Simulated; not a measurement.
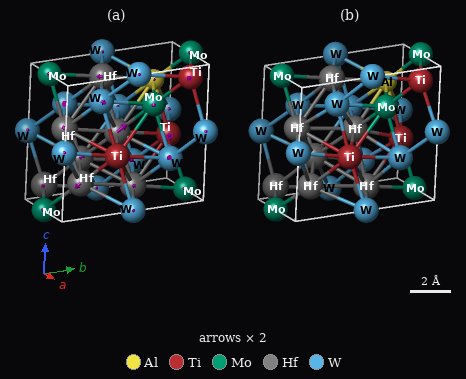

The structure of solid Hf7Ti3AlMo2W7 (a generated structure, set up in P1) (coarse preliminary run) before (left) and after (right) a relaxation, at one scale. The purple arrows give the displacements (the part carried along by the change of the cell is left out), magnified 2 times.

Style: ball-and-stick. Shown: the cell of the calculation (origin shifted), slightly off an axis.

Case: elements placed on the bcc lattice with unlike neighbours.

Computed with DFT PBE, scalar-relativistic, plane waves, PAW.

Input file:
```yaml
crystal:
  lattice:
    - [-5.00058327, 5.00058327, -1.66686109]
    - [-5.00058327, -1.66686109, 5.00058327]
    - [1.66686109, 5.00058327, 5.00058327]
  atoms:
    - { symbol: Al, position: [0.8000647194, 0.2980547693, 0.2997255053] }
    - { symbol: Ti, position: [0.403764052, 0.3975601867, 0.4016826764] }
    - { symbol: Ti, position: [0.903476397, 0.3922187702, 0.9012882611] }
    - { symbol: Ti, position: [0.3983947526, 0.9006975072, 0.8976525406] }
    - { symbol: Mo, position: [0.2029750082, 0.1969715182, 0.2020461937] }
    - { symbol: Mo, position: [0.9954186962, 0.5025035881, 0.4971053617] }
    - { symbol: Hf, position: [0.0034279126, 0.99884445, 0.9951972173] }
    - { symbol: Hf, position: [0.0961735544, 0.5980553586, 0.0960818583] }
    - { symbol: Hf, position: [0.096523767, 0.1035689292, 0.601235638] }
    - { symbol: Hf, position: [0.9000138446, 0.9032025372, 0.4003174827] }
    - { symbol: Hf, position: [0.5997836498, 0.602398009, 0.6007553107] }
    - { symbol: Hf, position: [0.1997640827, 0.7000091952, 0.6967849562] }
    - { symbol: Hf, position: [0.7978241536, 0.7976342647, 0.796499335] }
    - { symbol: W, position: [0.5009175601, 0.4943565618, 0.0010476137] }
    - { symbol: W, position: [0.5959411394, 0.1057180426, 0.0980887498] }
    - { symbol: W, position: [0.6993188663, 0.6982901805, 0.196803961] }
    - { symbol: W, position: [0.3001126397, 0.7971082639, 0.3008440573] }
    - { symbol: W, position: [0.4994629486, 0.0030079323, 0.4996055428] }
    - { symbol: W, position: [0.6992339969, 0.2009278915, 0.7011160237] }
    - { symbol: W, position: [0.301674277, 0.3048042127, 0.802845115] }
  symmetry: { detect: false }
basis:
  ecutwfc: 420
kpoints:
  mp_grid: { grid: [2, 2, 2], shift: [0.5, 0.5, 0.5] }
hamiltonian:
  xc: pbe
scf:
  occupations: { method: gaussian, width: 0.1 }
  lower_state_search: "off"
output:
  forces: true
  stress: true
  eigenvalues: true
relax:
  adjacent_minimum: "off"
  f_tol: 0.04
  max_steps: 50
  cell: { stress_tol: 0.3 }
```

Launched with:
```bash
dft run input.yaml --threads 4 --pin off --max-ram 9216MiB --backend cpu --events-out ev --progress --plain --runs-dir out
```

Question: Summarise the run.

Answer: Hf7 moves most relative to the cell: 0.33 Å along [0 3 2]. Largest moves by element: Hf 0.33 Å, Ti 0.24 Å, W 0.19 Å, Mo 0.12 Å, Al 0.06 Å. Cell: a 7.266 → 7.293 Å (+0.4 %), b 7.266 → 7.144 Å (−1.7 %), c 7.266 → 7.158 Å (−1.5 %), α 80.9° → 80.4°, β 80.9° → 80.3°, γ 80.9° → 80.4°. Volume −3.2 %. Among the contacts that change: Hf7–Hf12 3.314 → 3.758 Å, Al1–Hf7 3.358 → 3.040 Å, Ti3–Mo6 2.919 → 2.641 Å, W16–W17 2.885 → 2.623 Å. The space group stays P1 (No. 1). After 5 accepted moves (7 points after the start) the energy has fallen by 110 meV per atom. Largest force component: 1.9 eV/Å at the start, 0.022 eV/Å at the end. Pressure: −7.21 GPa at the start and 0.00 GPa at the end. The line search rejected the trial step at point 3 of the run, counted from 0. The SCF was repeated once at an unchanged geometry on a basis and grid sized afresh for the cell, which shifted the energy by 0.2 meV per atom at most.

Limits of the set-up: the k-point mesh may be coarse for a cell with partly filled bands.

Cost: the PBE cell relaxation behind this (20 atoms in its input) took 2.5 min of wall time on 4 threads of Arm Neoverse V1, with a peak memory of 1.8 GiB. The host was shared with other jobs. The program was a development build.
